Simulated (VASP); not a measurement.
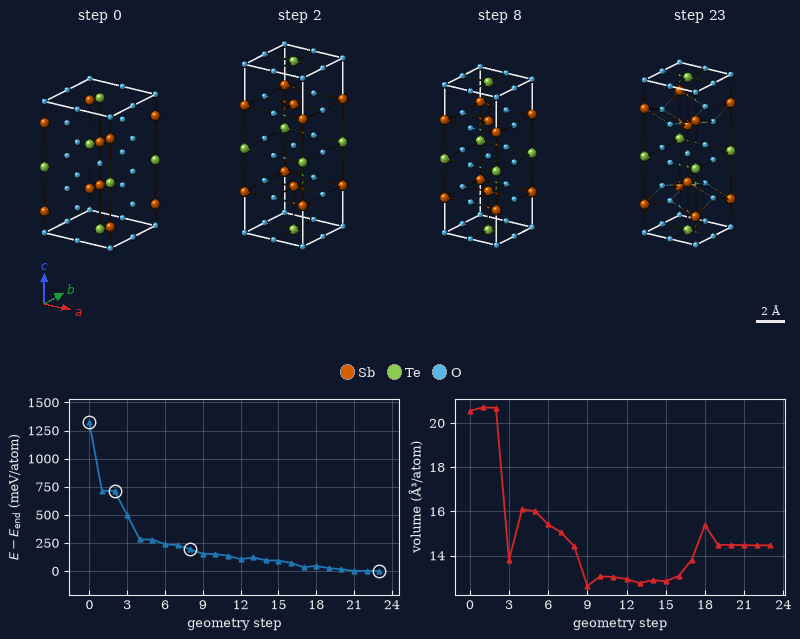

Frames of a relaxation of crystalline Sb2TeO5 (a generated structure, set up in I4/mmm), marked on the history of the run. Style: ball-and-stick. Shown: the conventional cell (2 times the calculation's cell), from a free direction. Lengths and directions refer to the drawn axes.

The run lets cell and atoms move.

Level of theory: Kohn-Sham DFT of a periodic cell, PBE, VASP PAW PBE potentials, recommended (VASP).

The input:
```
SYSTEM = Sb2TeO5
PREC     = Normal         ! precision mode
ENCUT    = 520            ! plane-wave cutoff, eV
EDIFF    = 1E-4           ! SCF threshold, eV
ISMEAR   = 0              ! smearing method
SIGMA    = 0.15           ! smearing width, eV
LREAL    = .False.        ! projectors in reciprocal space
LASPH    = .True.         ! aspherical terms in the spheres
NELM     = 60             ! most SCF steps
ALGO     = Fast           ! electronic algorithm
ISIF     = 3              ! what is computed and relaxed
LWAVE    = .False.        ! write WAVECAR
LCHARG   = .False.        ! write CHGCAR
GGA      = PE             ! functional
IBRION   = 2              ! ionic algorithm
NSW      = 24             ! ionic steps
EDIFFG   = -0.08          ! ionic threshold
```

Command:
```bash
cat potpaw_PBE.64/Sb/POTCAR potpaw_PBE.64/Te/POTCAR potpaw_PBE.64/O/POTCAR > POTCAR
mpirun -np 1 vasp_std > vasp.out
```

What happens along the run?

The relaxation stopped without meeting its thresholds, so the last structure isn't shown to be converged. The largest moves relative to the cell, 0.26 Å, are those of Sb atoms. Te and O stay in place. The volume changes by −29.6 %, with a = b 5.720 → 4.449 Å (−22.2 %), c 10.052 → 11.687 Å (+16.3 %). Some distances before and after: O–Sb 2.989 → 2.348 Å, O–Te 2.860 → 2.225 Å, O–Sb 1.645 → 2.172 Å, Sb–Te 3.381 → 3.671 Å. New bonds form, among them: O–Sb (2.99 → 2.35 Å), O–Te (2.86 → 2.22 Å). The space group stays I4/mmm (No. 139). After 23 geometry steps the energy has fallen by 1323 meV per atom. The largest force component goes from 16 to 0.4 eV/Å. The pressure goes from 2.90 to 0.09 GPa. The volume changes by over a tenth within one run on a fixed set of plane waves, so the end point should be relaxed again from the new cell. It ran on 1 thread of Intel(R) Xeon(R) Platinum 8259CL CPU @ 2.50GHz (Skylake/Cascade Lake), on a shared host. From step 0 to 2: Sb atoms move most (1.02 Å), volume +0.7 %, energy −612 meV per atom. From step 2 to 8: Sb atoms move most (0.07 Å), volume −30.3 %, energy −518 meV per atom. From step 8 to 23: Sb atoms move most (0.59 Å), volume +0.3 %, energy −193 meV per atom.

Run time: the PBE cell relaxation behind this (8 atoms in its input) lasted 10 min of wall time on one MPI rank of Intel Xeon Platinum 8259CL (Skylake/Cascade Lake). The machine was shared with other jobs.
